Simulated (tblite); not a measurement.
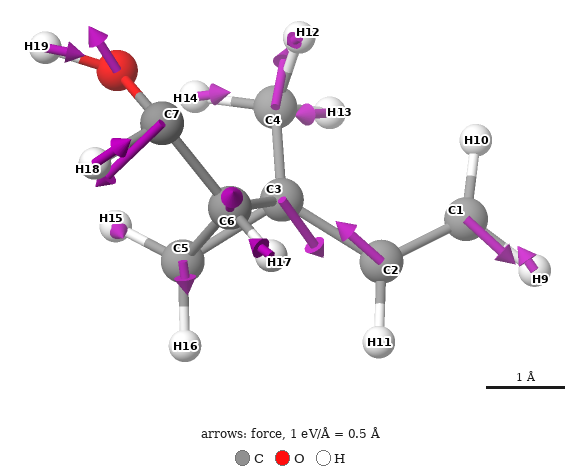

Starting geometry of C$_{7}$H$_{11}$O (multiplicity 2) with the computed forces as purple arrows. The picture is a ball-and-stick view, seen at a tilt.

Method: GFN2-xTB geometry optimisation, gas phase in tblite. 

Is this structure relaxed? If not, where do the atoms go?

Answer. It isn't relaxed: the largest force vector, on a C atom, is 2.64 eV/Å. The final displacements follow the starting forces only in part (cosine between the two patterns 0.32). The atom that moves furthest after the best rigid fit is an H atom (1.23 Å). By element the largest moves are H 1.23 Å, O 0.51 Å, C 0.34 Å. Among the contacts that change: C–C 1.482 → 1.600 Å, C–C 1.498 → 1.422 Å, C–C 1.520 → 1.459 Å, C–H 1.136 → 1.089 Å. Among the angles between lasting bonds that change: C–C–H 106.2° → 120.9°, O–C–H 104.3° → 118.1°, C–C–O 108.0° → 120.4°. Among other motions, torsion angles change about C–C by about 30°. After 80 geometry steps the energy has fallen by 111.4 kJ/mol.

The GFN2-xTB geometry optimisation behind this (19 atoms in its input) needed 1.7 s (wall time) on one thread of Intel Xeon at 2.5 GHz, with a peak memory of 0.18 GiB. The host was shared with other jobs.
